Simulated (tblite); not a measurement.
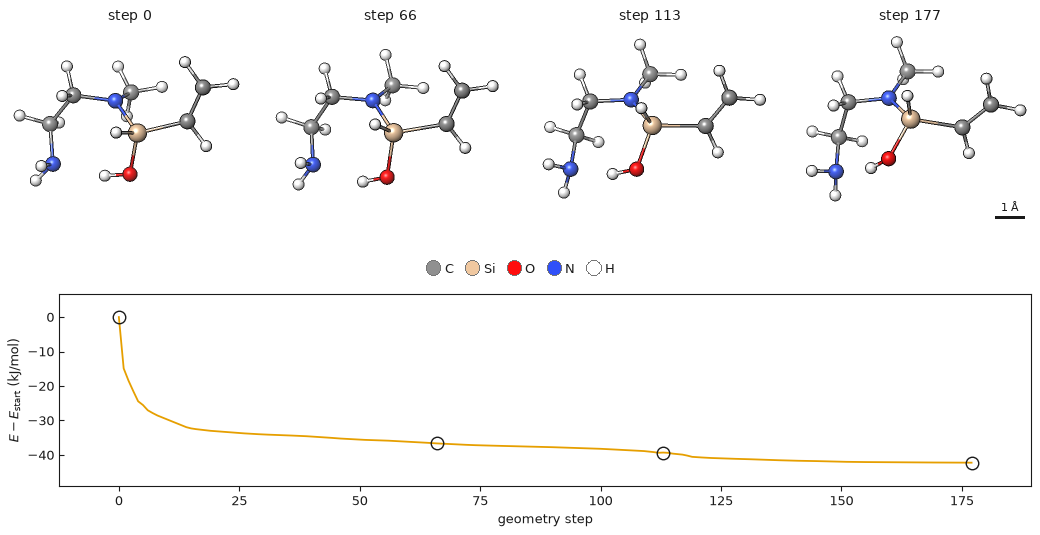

Frames of a relaxation of C5H14N2OSi, marked on the history of the run. The picture is a ball-and-stick view, seen at a tilt.

These are results of tblite, GFN2-xTB geometry optimisation, gas phase, not measurements. 

> Describe the path.

The O atom moves most after the best rigid fit: 1.61 Å. Largest moves by element: O 1.61 Å, H 1.35 Å, C 0.85 Å, Si 0.60 Å, N 0.30 Å. Near-neighbour distances that change, for instance: C–Si 1.809 → 1.885 Å, C–N 1.483 → 1.442 Å, O–Si 1.642 → 1.617 Å, H–N 1.038 → 1.015 Å. Among the angles between lasting bonds that change: N–Si–H 107.4° → 112.9°, C–N–C 109.4° → 114.5°, O–Si–N 103.2° → 107.9°. Among other motions, groups turn about O–Si by about 55°, C–Si by about 50°, C–C by about 25°. Over 177 geometry steps the energy falls by 42.2 kJ/mol. Cost: 2.8 s on 1 thread of Arm Neoverse N1, with other jobs on the host. From step 0 to 66: an H atom moves most (0.66 Å), energy −36.6 kJ/mol. From step 66 to 113: O and H atoms move most (0.69 Å), energy −2.65 kJ/mol. From step 113 to 177: the O atom moves most (0.65 Å), energy −2.94 kJ/mol.

```csv
step,"E − E(0), kJ/mol"
0,0.00
1,-14.90
2,-18.44
3,-21.50
4,-24.43
5,-25.51
6,-27.03
7,-27.83
8,-28.55
9,-29.13
10,-29.71
19,-32.99
28,-33.90
36,-34.38
45,-35.14
54,-35.75
63,-36.36
72,-37.05
80,-37.39
89,-37.70
98,-38.10
107,-38.74
115,-39.61
124,-40.92
133,-41.34
142,-41.70
151,-41.99
159,-42.10
168,-42.18
177,-42.23
```
